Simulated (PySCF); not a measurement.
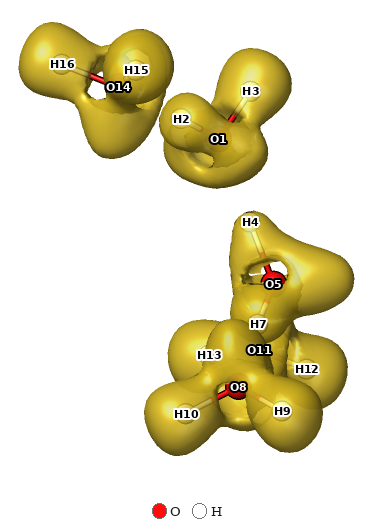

*H$_{11}$O$_{5}$ (charge +1). Isosurface of the ELF at 0.8 (yellow), seen at an oblique angle. Core shells and regions of very low density are left out.*

Geometry: PBE0-D3(BJ)/def2-SVPD.

Computed with wB97M-D3(BJ)/def2-SVPD, SCF density, gas phase (PySCF 2.14.0).

```xyz
16

O     0.3676   -0.1016   -0.5915
H    -0.5671   -0.3920   -0.7320
H     0.5288    0.6775   -1.1309
H     1.1050   -0.3432    0.5787
O     1.6864   -0.5175    1.4397
H     2.5964   -0.9032    1.2570
H     1.2071   -0.9911    2.1830
O     0.4568   -1.6437    3.3911
H     0.3260   -1.2014    4.2357
H     0.1703   -2.5562    3.4945
O     4.0433   -1.4321    1.0246
H     4.8402   -0.9794    1.3177
H     4.3157   -2.1956    0.5068
O    -2.1262   -0.8959   -0.9363
H    -2.9084   -0.4482   -0.6000
H    -2.4218   -1.4919   -1.6311
```

Question: What do the ELF domains correspond to?

Answer: The ELF exceeds this value in five joined regions spread over several atoms (H, O), in which their bonds and any lone pairs are merged.

Values along some short contacts:
O1···H4 (1.40 Å): the ELF peaks at about 0.90 between the atoms. O–H (0.96 Å): the ELF climbs to about 1 towards the hydrogen, as it does in any bond to H; a covalent bond by its length.

The PySCF run behind this (16 atoms in its input) needed 94 s of wall time on one thread of Arm Neoverse V1, with a peak memory of 0.81 GiB. The host was shared with other jobs, which can slow a run.
